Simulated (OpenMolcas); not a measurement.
**SiCl2OF: single-point calculation (part 1 of 2)**

The run: single-point calculation of SiCl2OF, multiplicity 2, SMILES [O][Si](F)(Cl)Cl. Method and program: HF/ANO-XS-VDZ, UHF, DKH2 (OpenMolcas 26.06).

The geometry comes from this level: PBE0-D4/def2-TZVP.

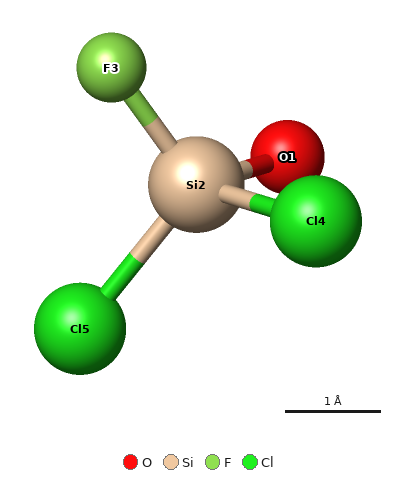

*The structure (ball-and-stick view, seen at a tilt; atoms are numbered from 1 in the order of the input).*

Key numbers:

| quantity | value |
| --- | --- |
| outcome | converged |
| total energy | −1385.703380 hartree |
| basis functions | 57 |
| ⟨S²⟩ | 0.754 |
| dipole moment | 0.36 debye |
| hardware | 1 thread of AMD EPYC (Zen 3), 176 GiB of memory available, shared host |
| wall time | 8.4 s |
| peak memory | 0.079 GiB |

Input:
```
* Cl2FOSi Hartree-Fock
&GATEWAY
Coord=input.xyz
Basis=ANO-XS-VDZ
Group=NoSym
RICD
&SEWARD
Relativistic=R02E00
&SCF
UHF
Spin=2
Scramble=0.25
PrOrbitals=1 1
```

File input.xyz:
```
5

O      1.205200    -1.120900     0.351000
Si     0.002000    -0.037300     0.071900
F     -0.944500     0.175500     1.311100
Cl    -1.088600    -0.815800    -1.428500
Cl     0.875700     1.725000    -0.347000
```

Launch command:
```bash
export MOLCAS_MEM=1860
pymolcas step1.inp > step1.log
```

What the program printed:
```
--- Start Module: gateway ---

                                              &GATEWAY

                       available to each process: 1.9 GB of memory, 1 thread

++    Symmetry information:
      ---------------------

                    Character Table for C1

                             E
                    a        1  x, y, xy, Rz, z, xz, Ry, yz, Rx, I
--

++    Basis set information:
      ----------------------

      Basis set label: O.ANO-XS...3S2P.

      Electronic valence basis set:
      ------------------
      Associated Effective Charge   8.000000 au
      Associated Actual Charge      8.000000 au
      Nuclear Model: Finite nucleus - Gaussian distribution
        Gaussian exponent, Xi/bohr**(-2):  5.86314E+08

      Shell  nPrim  nBasis  Cartesian Spherical Contaminant
         s       8       3        X
         p       4       2        X

      Basis set label: SI.ANO-XS...4S3P.

      Electronic valence basis set:
      ------------------
      Associated Effective Charge  14.000000 au
      Associated Actual Charge     14.000000 au
      Nuclear Model: Finite nucleus - Gaussian distribution
        Gaussian exponent, Xi/bohr**(-2):  4.34677E+08

      Shell  nPrim  nBasis  Cartesian Spherical Contaminant
         s      11       4        X
         p       7       3        X

      Basis set label: F.ANO-XS...3S2P.

      Electronic valence basis set:
      ------------------
      Associated Effective Charge   9.000000 au
      Associated Actual Charge      9.000000 au
      Nuclear Model: Finite nucleus - Gaussian distribution
        Gaussian exponent, Xi/bohr**(-2):  5.35469E+08

      Shell  nPrim  nBasis  Cartesian Spherical Contaminant
         s       8       3        X
         p       4       2        X

      Basis set label: CL.ANO-XS...4S3P.

      Electronic valence basis set:
      ------------------
      Associated Effective Charge  17.000000 au
      Associated Actual Charge     17.000000 au
      Nuclear Model: Finite nucleus - Gaussian distribution
        Gaussian exponent, Xi/bohr**(-2):  3.84638E+08

      Shell  nPrim  nBasis  Cartesian Spherical Contaminant
         s      11       4        X
         p       7       3        X
--

++    Molecular structure info:
      -------------------------

                    ************************************************
                    **** Cartesian Coordinates / bohr, angstrom ****
                    ************************************************

     Center  Label                x              y              z                     x              y              z
        1      O1               2.277498      -2.118194       0.663294              1.205200      -1.120900       0.351000
        2      SI2              0.003779      -0.070487       0.135871              0.002000      -0.037300       0.071900
        3      F3              -1.784846       0.331647       2.477620             -0.944500       0.175500       1.311100
        4      CL4             -2.057156      -1.541639      -2.699474             -1.088600      -0.815800      -1.428500
        5      CL5              1.654833       3.259778      -0.655735              0.875700       1.725000      -0.347000

                    ***************************************
                    *    InterNuclear Distances / bohr    *
                    ***************************************

               1 O1            2 SI2           3 F3            4 CL4           5 CL5
    1 O1       0.000000
    2 SI2      3.105008        0.000000
    3 F3       5.078990        2.974001        0.000000
    4 CL4      5.516325        3.801437        5.512318        0.000000
    5 CL5      5.572264        3.800431        5.497568        6.403853        0.000000

                    *******************************************
                    *    InterNuclear Distances / angstrom    *
                    *******************************************

               1 O1            2 SI2           3 F3            4 CL4           5 CL5
    1 O1       0.000000
    2 SI2      1.643100        0.000000
    3 F3       2.687686        1.573773        0.000000
    4 CL4      2.919114        2.011634        2.916993        0.000000
    5 CL5      2.948715        2.011102        2.909188        3.388773        0.000000
--

            Nuclear Potential Energy            367.62262665 au

--- Stop Module: gateway /rc=_RC_ALL_IS_WELL_ ---

--- Start Module: seward ---

                                              &SEWARD

                       available to each process: 1.9 GB of memory, 1 thread

               SEWARD will generate:
                  Multipole Moment integrals up to order  2
                  Kinetic Energy integrals
                  Nuclear Attraction integrals (finite nuclei - Gaussian type)
                  One-Electron Hamiltonian integrals
                  Velocity integrals
                  Relativistic Douglas-Kroll-Hess integrals:
                    - Parametrization         : EXP
                    - DKH order of Hamiltonian: 2
                    - DKH order of Properties : 0
                         - multipole moment operators
                         - electric potential operators
                         - contact operators
                  Orbital angular momentum around ( -0.0861   0.2297  -0.4202 )
                  Velocity quadrupole around ( -0.0861   0.2297  -0.4202 )
                  RI decomposed two-electron repulsion integrals stored Cholesky style
                   - acCD auxiliary basis
                   - CD Threshold:   1.00E-04

                   Integrals are discarded if absolute value <: 1.00E-14
                   Integral cutoff threshold is set to       <: 1.00E-16

            Nuclear Potential Energy            367.62262665 au

      Basis set specifications :
      Symmetry species         a
      Basis functions           57

--- Stop Module: seward /rc=_RC_ALL_IS_WELL_ ---
--- Module seward spent 1 second ---

--- Start Module: scf ---

                                                &SCF

                       available to each process: 1.9 GB of memory, 1 thread

++    Input section:
      --------------

      Header of the integral files:

      Cartesian coordinates in angstrom:
      -----------------------------------------------------
      No.  Label        X            Y            Z
      -----------------------------------------------------
       1   O1         1.20520000  -1.12090000   0.35100000
       2   SI2        0.00200000  -0.03730000   0.07190000
       3   F3        -0.94450000   0.17550000   1.31110000
       4   CL4       -1.08860000  -0.81580000  -1.42850000
       5   CL5        0.87570000   1.72500000  -0.34700000
      -----------------------------------------------------
      Nuclear repulsion energy =  367.62262665
--

++    Orbital specifications:
      -----------------------

      Symmetry species               1
                                     a
      Frozen orbitals                0
      Occupied orbitals alpha       33
      Occupied orbitals beta        32
      Secondary orbitals alpha      24
      Secondary orbitals beta       25
      Deleted orbitals               0
      Total number of orbitals      57
      Number of basis functions     57
--

      Molecular charge                           0.000

++    Optimization specifications:
      ----------------------------

      SCF Algorithm: LK-RI/DF USCF
      LK screening threshold:                     4.50E-02
      Local-Exchange (LK) algorithm.
       - the density matrix is decomposed
      The actual AO density is used
      Number of density matrices in core                 5
      Maximum number of NDDO SCF iterations            400
      Maximum number of HF SCF iterations              400
      Threshold for SCF energy change             1.00E-09
      Threshold for density matrix                1.00E-04
      Threshold for Fock matrix                   1.50E-04
      Threshold for linear dependence             1.00E-09
      Threshold at which DIIS is turned on        1.50E-01
      Maximum depth in the DIIS procedure                5
      Maximum depth in the BFGS Hessian update          30
      Threshold at which QNR/C2DIIS is turned on  7.50E-02
      Threshold for Norm(delta) (QNR/C2DIIS)      1.00E-03
      All orbitals punched on: UHFORB
--

      Input vectors read from INPORB
      Orbital file label: *Guess orbitals
      Start orbitals are scrambled in order to introduce symmetry breaking

++ Convergence information
                               UHF SCF        iterations: Energy and convergence statistics

Iter     Tot. SCF        One-elec.       Two-elec.     Energy      Max Dij or  Max Fij      DNorm      TNorm      AccCon     Time
         Energy          Energy          Energy        Change      Delta Norm                                                in Sec.

 The total and one-electron energies are shifted by a value of      1000. a.u.

   1  -384.856405978 -1645.276865598   892.797832974   0.00E+00    5.39E-01*   1.78E-01*    1.14E+01   1.95E+02   None         0.
   2  -375.372447092 -1630.164513258   887.169439520   9.48E+00*   6.39E-01*   4.72E-01*    2.13E+01   1.94E+02   EDIIS        0.
   3  -384.655111921 -1649.308250713   897.030512145  -9.28E+00*   1.29E-01*   1.85E-01*    1.22E+01   1.95E+02   EDIIS        0.
   4  -385.659212491 -1648.138928427   894.857089290  -1.00E+00*   1.85E-01*   4.61E-02*    1.15E+01   1.95E+02   c2DIIS       0.
   5  -385.697875675 -1648.485966831   895.165464510  -3.87E-02*   7.62E-02*   1.60E-02*    1.15E+01   1.95E+02   c2DIIS       0.
   6  -385.701831391 -1648.358270306   895.033812269  -3.96E-03*   1.18E-02*   1.19E-02*    1.15E+01   1.95E+02   c2DIIS       0.
   7  -385.702815812 -1648.415282109   895.089839651  -9.84E-04*   1.87E-02*   2.20E-03*    1.15E+01   1.95E+02   QNRc2DIIS    0.
   8  -385.702923920 -1648.394343021   895.068792455  -1.08E-04*   2.47E-02*   1.49E-03*    1.15E+01   1.95E+02   QNRc2DIIS    0.
   9  -385.702999127 -1648.403328960   895.077703187  -7.52E-05*   1.43E-02*   1.28E-03*    1.15E+01   1.95E+02   QNRc2DIIS    0.
  10  -385.703019951 -1648.403795133   895.078148536  -2.08E-05*   1.48E-02*   1.09E-03*    1.15E+01   1.95E+02   QNRc2DIIS    0.
  11  -385.703038069 -1648.400921366   895.075256651  -1.81E-05*   1.47E-02*   8.37E-04*    1.15E+01   1.95E+02   QNRc2DIIS    0.
  12  -385.703048271 -1648.399230678   895.073555761  -1.02E-05*   1.61E-02*   7.41E-04*    1.15E+01   1.95E+02   QNRc2DIIS    0.
  13  -385.703067762 -1648.403481276   895.077786868  -1.95E-05*   3.53E-02*   7.34E-04*    1.15E+01   1.95E+02   QNRc2DIIS    0.
  14  -385.703097733 -1648.408311071   895.082586692  -3.00E-05*   1.84E-02*   7.32E-04*    1.15E+01   1.95E+02   QNRc2DIIS    0.
  15  -385.703112467 -1648.407220283   895.081481170  -1.47E-05*   4.56E-02*   7.22E-04*    1.15E+01   1.95E+02   QNRc2DIIS    0.
  16  -385.703148348 -1648.400635065   895.074860071  -3.59E-05*   5.53E-02*   7.21E-04*    1.15E+01   1.95E+02   QNRc2DIIS    0.
  17  -385.703180647 -1648.395881448   895.070074155  -3.23E-05*   7.20E-02*   8.95E-04*    1.15E+01   1.95E+02   QNRc2DIIS    0.
  18  -385.703210842 -1648.391779375   895.065941887  -3.02E-05*   6.02E-02*   1.33E-03*    1.15E+01   1.95E+02   QNRc2DIIS    0.
  19  -385.703223928 -1648.389804187   895.063953612  -1.31E-05*   4.09E-02*   1.59E-03*    1.15E+01   1.95E+02   QNRc2DIIS    0.
  20  -385.703246660 -1648.390391009   895.064517702  -2.27E-05*   1.43E-01*   1.57E-03*    1.15E+01   1.95E+02   QNRc2DIIS    0.
  21  -385.703368603 -1648.397397722   895.071402473  -1.22E-04*   2.50E-02*   5.24E-04*    1.15E+01   1.95E+02   QNRc2DIIS    0.
  22  -385.703378714 -1648.402868617   895.076863257  -1.01E-05*   2.24E-02*   1.81E-04*    1.15E+01   1.95E+02   QNRc2DIIS    0.
  23  -385.703380143 -1648.401895614   895.075888825  -1.43E-06*   9.58E-04    5.25E-05     1.15E+01   1.95E+02   QNRc2DIIS    0.
  24  -385.703380222 -1648.401619054   895.075612186  -7.88E-08*   2.91E-03*   2.66E-05     1.15E+01   1.95E+02   QNRc2DIIS    0.
  25  -385.703380264 -1648.402005588   895.075998677  -4.17E-08*   1.69E-04    9.47E-06     1.15E+01   1.95E+02   QNRc2DIIS    0.
  26  -385.703380266 -1648.401841436   895.075834523  -2.53E-09*   8.89E-05    3.89E-06     1.15E+01   1.95E+02   QNRc2DIIS    0.
  27  -385.703380267 -1648.401910705   895.075903791  -5.34E-10    2.11E-05    1.50E-06     1.15E+01   1.95E+02   QNRc2DIIS    0.

       Convergence after  27 Iterations
--
```
